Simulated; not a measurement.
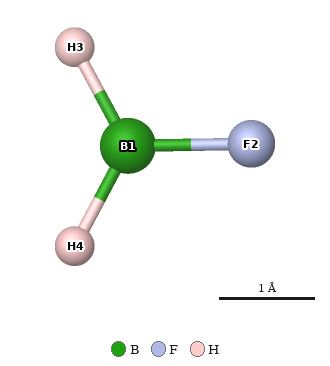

The starting structure (ball-and-stick view, seen on its broad side; atoms are numbered from 1 in the order of the input). Bond lengths as drawn: B–F 1.31 Å and B–H 1.20 Å.

# Molecular dynamics of BH₂F (part 1 of 4)

System: BH₂F.
Method: RHF/def2-SVP.

It belongs to a series of runs on one base structure; here: dynamics from the start. Figures and captions count atoms from 1; the log counts them from 0 in places.

The input
```yaml
crystal:
  periodic: [false, false, false]
  atoms:
    - { symbol: B, position_ang: [0.0, 0.0, -0.012631] }
    - { symbol: F, position_ang: [0.0, 0.0, 1.297799] }
    - { symbol: H, position_ang: [1.05549, 0.0, -0.577584] }
    - { symbol: H, position_ang: [-1.05549, 0.0, -0.577584] }
basis:
  gaussian: { orbitals: def2-SVP }
hamiltonian:
  xc: hf
md:
  timestep: 1.0
  n_steps: 150
  ensemble: nvt_nose_hoover
  temperature: 700.0
  initial_velocities: maxwell_boltzmann
  seed: 514723
  nose_hoover: { tau: 20.0, chain_length: 5 }
```

Run on 1 thread of Arm Neoverse V2, 24 GiB of memory available, shared host.

Command:
```bash
dft run input.yaml --threads 1 --pin off --max-ram 2048MiB --backend cpu --events-out ev --progress --plain --runs-dir out
```

The program's output
```
Engine: dft, aarch64-unknown-linux-gnu
Functional definition: HF
  exchange = exact_x
  correlation = 0
411 factors; integrals over basis functions are off by at most 5.7e-4 eV
mean field evaluation 1: about -3406.5049 eV, gradient 2.1e1 eV
mean field evaluation 2: about -3406.5067 eV, gradient 2.1e1 eV
mean field evaluation 4: about -3407.4989 eV, gradient 1.8e0 eV
mean field evaluation 8: about -3407.5095 eV, gradient 1.3e-4 eV
mean field -3407.50954253 eV, -125.2236659949 hartree, gradient 1.5e-5 eV, S^2 0.000000; 0 other end points of the search recorded, 0 dependent functions left out
the calculation of the forces begins
reference -3407.50954253 eV, -125.2236659949 hartree; 8, 8 occupied and 30, 30 virtual orbitals, 411 factors
md step     0: t =     0.00 fs  T =   700.0 K  F+E_penalty+E_count = -3407.50954253 eV  E_kin = 0.180964 eV  conserved = -3407.32857853 eV  (26 SCF iters)
these checks for a lower state are left out or cut short: starts, cluster_reference, orbital_swaps, neighbouring_geometries, increment
411 factors; integrals over basis functions are off by at most 5.4e-4 eV
mean field evaluation 16: about -3407.4881 eV, gradient 7.1e-6 eV
mean field -3407.48808123 eV, -125.2228773067 hartree, gradient 3.4e-5 eV, S^2 0.000000; 0 other end points of the search recorded, 0 dependent functions left out
the calculation of the forces begins
reference -3407.48808123 eV, -125.2228773067 hartree; 8, 8 occupied and 30, 30 virtual orbitals, 411 factors
md step     1: t =     1.00 fs  T =   620.8 K  F+E_penalty+E_count = -3407.48808123 eV  E_kin = 0.160482 eV  conserved = -3407.32761104 eV  (22 SCF iters)
[... from here on the SCF iterations and repeated set-up lines of each step are left out, up to the last step ...]
md step     2: t =     2.00 fs  T =   448.3 K  F+E_penalty+E_count = -3407.44078944 eV  E_kin = 0.115887 eV  conserved = -3407.32500670 eV  (21 SCF iters)
md step     3: t =     3.00 fs  T =   317.4 K  F+E_penalty+E_count = -3407.40566150 eV  E_kin = 0.082056 eV  conserved = -3407.32394706 eV  (22 SCF iters)
md step     4: t =     4.00 fs  T =   284.7 K  F+E_penalty+E_count = -3407.39835578 eV  E_kin = 0.073603 eV  conserved = -3407.32549254 eV  (22 SCF iters)
md step     5: t =     5.00 fs  T =   278.2 K  F+E_penalty+E_count = -3407.39748190 eV  E_kin = 0.071923 eV  conserved = -3407.32689268 eV  (22 SCF iters)
md step     6: t =     6.00 fs  T =   220.2 K  F+E_penalty+E_count = -3407.38131002 eV  E_kin = 0.056925 eV  conserved = -3407.32644418 eV  (22 SCF iters)
md step     7: t =     7.00 fs  T =   123.1 K  F+E_penalty+E_count = -3407.35409092 eV  E_kin = 0.031820 eV  conserved = -3407.32498505 eV  (22 SCF iters)
md step     8: t =     8.00 fs  T =    61.7 K  F+E_penalty+E_count = -3407.33659556 eV  E_kin = 0.015942 eV  conserved = -3407.32382228 eV  (22 SCF iters)
md step     9: t =     9.00 fs  T =   102.9 K  F+E_penalty+E_count = -3407.34657203 eV  E_kin = 0.026596 eV  conserved = -3407.32366763 eV  (22 SCF iters)
md step    10: t =    10.00 fs  T =   259.3 K  F+E_penalty+E_count = -3407.38665049 eV  E_kin = 0.067037 eV  conserved = -3407.32468275 eV  (23 SCF iters)
md step    11: t =    11.00 fs  T =   475.1 K  F+E_penalty+E_count = -3407.44110601 eV  E_kin = 0.122817 eV  conserved = -3407.32649415 eV  (21 SCF iters)
md step    12: t =    12.00 fs  T =   647.0 K  F+E_penalty+E_count = -3407.48187165 eV  E_kin = 0.167273 eV  conserved = -3407.32794258 eV  (22 SCF iters)
md step    13: t =    13.00 fs  T =   692.9 K  F+E_penalty+E_count = -3407.48683046 eV  E_kin = 0.179128 eV  conserved = -3407.32743004 eV  (22 SCF iters)
md step    14: t =    14.00 fs  T =   634.6 K  F+E_penalty+E_count = -3407.46288285 eV  E_kin = 0.164064 eV  conserved = -3407.32507507 eV  (22 SCF iters)
md step    15: t =    15.00 fs  T =   584.2 K  F+E_penalty+E_count = -3407.44247528 eV  E_kin = 0.151022 eV  conserved = -3407.32395370 eV  (22 SCF iters)
md step    16: t =    16.00 fs  T =   596.8 K  F+E_penalty+E_count = -3407.44097549 eV  E_kin = 0.154288 eV  conserved = -3407.32554365 eV  (22 SCF iters)
md step    17: t =    17.00 fs  T =   597.5 K  F+E_penalty+E_count = -3407.43589616 eV  E_kin = 0.154456 eV  conserved = -3407.32704751 eV  (22 SCF iters)
md step    18: t =    18.00 fs  T =   498.0 K  F+E_penalty+E_count = -3407.40303393 eV  E_kin = 0.128732 eV  conserved = -3407.32642291 eV  (22 SCF iters)
md step    19: t =    19.00 fs  T =   310.8 K  F+E_penalty+E_count = -3407.34763004 eV  E_kin = 0.080359 eV  conserved = -3407.32451790 eV  (22 SCF iters)
md step    20: t =    20.00 fs  T =   129.6 K  F+E_penalty+E_count = -3407.29605446 eV  E_kin = 0.033512 eV  conserved = -3407.32282761 eV  (22 SCF iters)
md step    21: t =    21.00 fs  T =    52.0 K  F+E_penalty+E_count = -3407.27399747 eV  E_kin = 0.013445 eV  conserved = -3407.32222755 eV  (23 SCF iters)
md step    22: t =    22.00 fs  T =   122.5 K  F+E_penalty+E_count = -3407.29153599 eV  E_kin = 0.031678 eV  conserved = -3407.32302823 eV  (23 SCF iters)
md step    23: t =    23.00 fs  T =   306.0 K  F+E_penalty+E_count = -3407.33691530 eV  E_kin = 0.079114 eV  conserved = -3407.32497647 eV  (26 SCF iters)
md step    24: t =    24.00 fs  T =   497.1 K  F+E_penalty+E_count = -3407.38011715 eV  E_kin = 0.128506 eV  conserved = -3407.32678154 eV  (22 SCF iters)
md step    25: t =    25.00 fs  T =   593.8 K  F+E_penalty+E_count = -3407.39319158 eV  E_kin = 0.153520 eV  conserved = -3407.32618094 eV  (22 SCF iters)
md step    26: t =    26.00 fs  T =   618.9 K  F+E_penalty+E_count = -3407.38347897 eV  E_kin = 0.159987 eV  conserved = -3407.32296770 eV  (22 SCF iters)
md step    27: t =    27.00 fs  T =   721.1 K  F+E_penalty+E_count = -3407.39424395 eV  E_kin = 0.186414 eV  conserved = -3407.32186139 eV  (21 SCF iters)
md step    28: t =    28.00 fs  T =   954.5 K  F+E_penalty+E_count = -3407.43971170 eV  E_kin = 0.246763 eV  conserved = -3407.32515326 eV  (22 SCF iters)
md step    29: t =    29.00 fs  T =  1155.6 K  F+E_penalty+E_count = -3407.47198736 eV  E_kin = 0.298738 eV  conserved = -3407.32775959 eV  (22 SCF iters)
md step    30: t =    30.00 fs  T =  1146.0 K  F+E_penalty+E_count = -3407.44525708 eV  E_kin = 0.296273 eV  conserved = -3407.32667140 eV  (20 SCF iters)
md step    31: t =    31.00 fs  T =   922.5 K  F+E_penalty+E_count = -3407.36479718 eV  E_kin = 0.238482 eV  conserved = -3407.32365539 eV  (22 SCF iters)
md step    32: t =    32.00 fs  T =   620.6 K  F+E_penalty+E_count = -3407.26999948 eV  E_kin = 0.160443 eV  conserved = -3407.32084368 eV  (22 SCF iters)
md step    33: t =    33.00 fs  T =   400.2 K  F+E_penalty+E_count = -3407.20257489 eV  E_kin = 0.103458 eV  conserved = -3407.31933664 eV  (22 SCF iters)
md step    34: t =    34.00 fs  T =   361.4 K  F+E_penalty+E_count = -3407.18637952 eV  E_kin = 0.093431 eV  conserved = -3407.31968735 eV  (22 SCF iters)
md step    35: t =    35.00 fs  T =   495.9 K  F+E_penalty+E_count = -3407.21632307 eV  E_kin = 0.128210 eV  conserved = -3407.32198778 eV  (22 SCF iters)
md step    36: t =    36.00 fs  T =   675.2 K  F+E_penalty+E_count = -3407.25647252 eV  E_kin = 0.174543 eV  conserved = -3407.32510814 eV  (21 SCF iters)
md step    37: t =    37.00 fs  T =   725.6 K  F+E_penalty+E_count = -3407.25972264 eV  E_kin = 0.187581 eV  conserved = -3407.32569258 eV  (22 SCF iters)
md step    38: t =    38.00 fs  T =   625.4 K  F+E_penalty+E_count = -3407.21991658 eV  E_kin = 0.161688 eV  conserved = -3407.32095766 eV  (22 SCF iters)
md step    39: t =    39.00 fs  T =   617.1 K  F+E_penalty+E_count = -3407.20580334 eV  E_kin = 0.159523 eV  conserved = -3407.31670693 eV  (22 SCF iters)
md step    40: t =    40.00 fs  T =   903.5 K  F+E_penalty+E_count = -3407.27527433 eV  E_kin = 0.233568 eV  conserved = -3407.32058916 eV  (21 SCF iters)
md step    41: t =    41.00 fs  T =  1302.8 K  F+E_penalty+E_count = -3407.37374191 eV  E_kin = 0.336793 eV  conserved = -3407.32633236 eV  (22 SCF iters)
md step    42: t =    42.00 fs  T =  1485.4 K  F+E_penalty+E_count = -3407.41116359 eV  E_kin = 0.383996 eV  conserved = -3407.32700189 eV  (22 SCF iters)
md step    43: t =    43.00 fs  T =  1350.0 K  F+E_penalty+E_count = -3407.36547055 eV  E_kin = 0.349011 eV  conserved = -3407.32394959 eV  (22 SCF iters)
md step    44: t =    44.00 fs  T =  1036.1 K  F+E_penalty+E_count = -3407.27611264 eV  E_kin = 0.267841 eV  conserved = -3407.32019373 eV  (22 SCF iters)
md step    45: t =    45.00 fs  T =   758.4 K  F+E_penalty+E_count = -3407.19931192 eV  E_kin = 0.196060 eV  conserved = -3407.31758839 eV  (22 SCF iters)
md step    46: t =    46.00 fs  T =   674.7 K  F+E_penalty+E_count = -3407.17562554 eV  E_kin = 0.174411 eV  conserved = -3407.31715075 eV  (22 SCF iters)
md step    47: t =    47.00 fs  T =   810.8 K  F+E_penalty+E_count = -3407.21158656 eV  E_kin = 0.209617 eV  conserved = -3407.31937575 eV  (26 SCF iters)
md step    48: t =    48.00 fs  T =  1033.9 K  F+E_penalty+E_count = -3407.27220002 eV  E_kin = 0.267283 eV  conserved = -3407.32375476 eV  (22 SCF iters)
md step    49: t =    49.00 fs  T =  1104.2 K  F+E_penalty+E_count = -3407.29281825 eV  E_kin = 0.285450 eV  conserved = -3407.32712045 eV  (22 SCF iters)
md step    50: t =    50.00 fs  T =   881.6 K  F+E_penalty+E_count = -3407.23200380 eV  E_kin = 0.227902 eV  conserved = -3407.32400484 eV  (22 SCF iters)
md step    51: t =    51.00 fs  T =   574.6 K  F+E_penalty+E_count = -3407.14499258 eV  E_kin = 0.148541 eV  conserved = -3407.31622912 eV  (22 SCF iters)
md step    52: t =    52.00 fs  T =   567.3 K  F+E_penalty+E_count = -3407.14298429 eV  E_kin = 0.146647 eV  conserved = -3407.31611415 eV  (22 SCF iters)
md step    53: t =    53.00 fs  T =   875.6 K  F+E_penalty+E_count = -3407.22942656 eV  E_kin = 0.226365 eV  conserved = -3407.32295259 eV  (22 SCF iters)
md step    54: t =    54.00 fs  T =  1156.9 K  F+E_penalty+E_count = -3407.30569514 eV  E_kin = 0.299081 eV  conserved = -3407.32632307 eV  (22 SCF iters)
md step    55: t =    55.00 fs  T =  1184.4 K  F+E_penalty+E_count = -3407.31253922 eV  E_kin = 0.306193 eV  conserved = -3407.32498420 eV  (22 SCF iters)
md step    56: t =    56.00 fs  T =  1000.1 K  F+E_penalty+E_count = -3407.26344774 eV  E_kin = 0.258539 eV  conserved = -3407.32172721 eV  (21 SCF iters)
md step    57: t =    57.00 fs  T =   785.2 K  F+E_penalty+E_count = -3407.20672453 eV  E_kin = 0.202979 eV  conserved = -3407.31867919 eV  (22 SCF iters)
md step    58: t =    58.00 fs  T =   717.2 K  F+E_penalty+E_count = -3407.18947937 eV  E_kin = 0.185407 eV  conserved = -3407.31735538 eV  (21 SCF iters)
md step    59: t =    59.00 fs  T =   869.6 K  F+E_penalty+E_count = -3407.23193340 eV  E_kin = 0.224798 eV  conserved = -3407.31868942 eV  (22 SCF iters)
md step    60: t =    60.00 fs  T =  1158.2 K  F+E_penalty+E_count = -3407.31291365 eV  E_kin = 0.299426 eV  conserved = -3407.32256424 eV  (20 SCF iters)
md step    61: t =    61.00 fs  T =  1365.2 K  F+E_penalty+E_count = -3407.37449685 eV  E_kin = 0.352941 eV  conserved = -3407.32664028 eV  (20 SCF iters)
md step    62: t =    62.00 fs  T =  1294.9 K  F+E_penalty+E_count = -3407.36154890 eV  E_kin = 0.334747 eV  conserved = -3407.32634141 eV  (20 SCF iters)
md step    63: t =    63.00 fs  T =  1003.4 K  F+E_penalty+E_count = -3407.28655421 eV  E_kin = 0.259403 eV  conserved = -3407.32089609 eV  (20 SCF iters)
md step    64: t =    64.00 fs  T =   780.1 K  F+E_penalty+E_count = -3407.23072299 eV  E_kin = 0.201669 eV  conserved = -3407.31792390 eV  (22 SCF iters)
md step    65: t =    65.00 fs  T =   784.8 K  F+E_penalty+E_count = -3407.23885068 eV  E_kin = 0.202879 eV  conserved = -3407.32052581 eV  (22 SCF iters)
md step    66: t =    66.00 fs  T =   894.2 K  F+E_penalty+E_count = -3407.27502579 eV  E_kin = 0.231164 eV  conserved = -3407.32375271 eV  (22 SCF iters)
md step    67: t =    67.00 fs  T =   919.8 K  F+E_penalty+E_count = -3407.28798598 eV  E_kin = 0.237790 eV  conserved = -3407.32486804 eV  (22 SCF iters)
md step    68: t =    68.00 fs  T =   791.2 K  F+E_penalty+E_count = -3407.25843645 eV  E_kin = 0.204546 eV  conserved = -3407.32344201 eV  (22 SCF iters)
md step    69: t =    69.00 fs  T =   586.6 K  F+E_penalty+E_count = -3407.20696006 eV  E_kin = 0.151646 eV  conserved = -3407.32072111 eV  (22 SCF iters)
md step    70: t =    70.00 fs  T =   457.0 K  F+E_penalty+E_count = -3407.17447968 eV  E_kin = 0.118138 eV  conserved = -3407.31876416 eV  (22 SCF iters)
md step    71: t =    71.00 fs  T =   509.3 K  F+E_penalty+E_count = -3407.19065217 eV  E_kin = 0.131657 eV  conserved = -3407.31890302 eV  (22 SCF iters)
md step    72: t =    72.00 fs  T =   729.5 K  F+E_penalty+E_count = -3407.25294007 eV  E_kin = 0.188578 eV  conserved = -3407.32128561 eV  (25 SCF iters)
md step    73: t =    73.00 fs  T =   980.8 K  F+E_penalty+E_count = -3407.32532447 eV  E_kin = 0.253544 eV  conserved = -3407.32457037 eV  (22 SCF iters)
md step    74: t =    74.00 fs  T =  1093.0 K  F+E_penalty+E_count = -3407.36110957 eV  E_kin = 0.282572 eV  conserved = -3407.32586994 eV  (22 SCF iters)
md step    75: t =    75.00 fs  T =  1019.5 K  F+E_penalty+E_count = -3407.34588279 eV  E_kin = 0.263567 eV  conserved = -3407.32343804 eV  (22 SCF iters)
md step    76: t =    76.00 fs  T =   900.2 K  F+E_penalty+E_count = -3407.31816174 eV  E_kin = 0.232720 eV  conserved = -3407.32041399 eV  (22 SCF iters)
md step    77: t =    77.00 fs  T =   894.2 K  F+E_penalty+E_count = -3407.32300301 eV  E_kin = 0.231169 eV  conserved = -3407.32073171 eV  (22 SCF iters)
md step    78: t =    78.00 fs  T =   989.4 K  F+E_penalty+E_count = -3407.35709957 eV  E_kin = 0.255769 eV  conserved = -3407.32351609 eV  (22 SCF iters)
md step    79: t =    79.00 fs  T =  1038.1 K  F+E_penalty+E_count = -3407.37964546 eV  E_kin = 0.268363 eV  conserved = -3407.32574080 eV  (22 SCF iters)
md step    80: t =    80.00 fs  T =   925.8 K  F+E_penalty+E_count = -3407.35825521 eV  E_kin = 0.239333 eV  conserved = -3407.32535429 eV  (21 SCF iters)
md step    81: t =    81.00 fs  T =   681.6 K  F+E_penalty+E_count = -3407.29959131 eV  E_kin = 0.176212 eV  conserved = -3407.32294812 eV  (22 SCF iters)
md step    82: t =    82.00 fs  T =   443.8 K  F+E_penalty+E_count = -3407.24060412 eV  E_kin = 0.114724 eV  conserved = -3407.32065661 eV  (22 SCF iters)
md step    83: t =    83.00 fs  T =   340.8 K  F+E_penalty+E_count = -3407.21652001 eV  E_kin = 0.088097 eV  conserved = -3407.32002825 eV  (22 SCF iters)
md step    84: t =    84.00 fs  T =   403.9 K  F+E_penalty+E_count = -3407.23693339 eV  E_kin = 0.104416 eV  conserved = -3407.32134869 eV  (22 SCF iters)
md step    85: t =    85.00 fs  T =   557.0 K  F+E_penalty+E_count = -3407.28213111 eV  E_kin = 0.144004 eV  conserved = -3407.32362201 eV  (22 SCF iters)
md step    86: t =    86.00 fs  T =   681.3 K  F+E_penalty+E_count = -3407.31968787 eV  E_kin = 0.176118 eV  conserved = -3407.32490840 eV  (22 SCF iters)
md step    87: t =    87.00 fs  T =   718.7 K  F+E_penalty+E_count = -3407.33328640 eV  E_kin = 0.185806 eV  conserved = -3407.32413101 eV  (20 SCF iters)
md step    88: t =    88.00 fs  T =   718.1 K  F+E_penalty+E_count = -3407.33655494 eV  E_kin = 0.185640 eV  conserved = -3407.32270046 eV  (20 SCF iters)
md step    89: t =    89.00 fs  T =   762.3 K  F+E_penalty+E_count = -3407.35266473 eV  E_kin = 0.197070 eV  conserved = -3407.32228586 eV  (21 SCF iters)
md step    90: t =    90.00 fs  T =   874.9 K  F+E_penalty+E_count = -3407.38872144 eV  E_kin = 0.226167 eV  conserved = -3407.32343571 eV  (22 SCF iters)
md step    91: t =    91.00 fs  T =   985.7 K  F+E_penalty+E_count = -3407.42665272 eV  E_kin = 0.254825 eV  conserved = -3407.32571315 eV  (22 SCF iters)
md step    92: t =    92.00 fs  T =   978.9 K  F+E_penalty+E_count = -3407.43380531 eV  E_kin = 0.253065 eV  conserved = -3407.32664405 eV  (22 SCF iters)
md step    93: t =    93.00 fs  T =   816.0 K  F+E_penalty+E_count = -3407.39801199 eV  E_kin = 0.210941 eV  conserved = -3407.32514108 eV  (22 SCF iters)
md step    94: t =    94.00 fs  T =   585.2 K  F+E_penalty+E_count = -3407.34248683 eV  E_kin = 0.151299 eV  conserved = -3407.32289158 eV  (22 SCF iters)
md step    95: t =    95.00 fs  T =   414.8 K  F+E_penalty+E_count = -3407.30180113 eV  E_kin = 0.107222 eV  conserved = -3407.32174017 eV  (26 SCF iters)
md step    96: t =    96.00 fs  T =   368.8 K  F+E_penalty+E_count = -3407.29390445 eV  E_kin = 0.095350 eV  conserved = -3407.32227177 eV  (22 SCF iters)
md step    97: t =    97.00 fs  T =   416.4 K  F+E_penalty+E_count = -3407.31113704 eV  E_kin = 0.107650 eV  conserved = -3407.32390386 eV  (22 SCF iters)
md step    98: t =    98.00 fs  T =   469.7 K  F+E_penalty+E_count = -3407.32993373 eV  E_kin = 0.121420 eV  conserved = -3407.32534140 eV  (22 SCF iters)
md step    99: t =    99.00 fs  T =   458.9 K  F+E_penalty+E_count = -3407.33095633 eV  E_kin = 0.118647 eV  conserved = -3407.32546950 eV  (20 SCF iters)
```

The run behind this (4 atoms in its input) took 18 s of wall time on one thread of Arm Neoverse V2. The machine was shared, and the program was a development build.
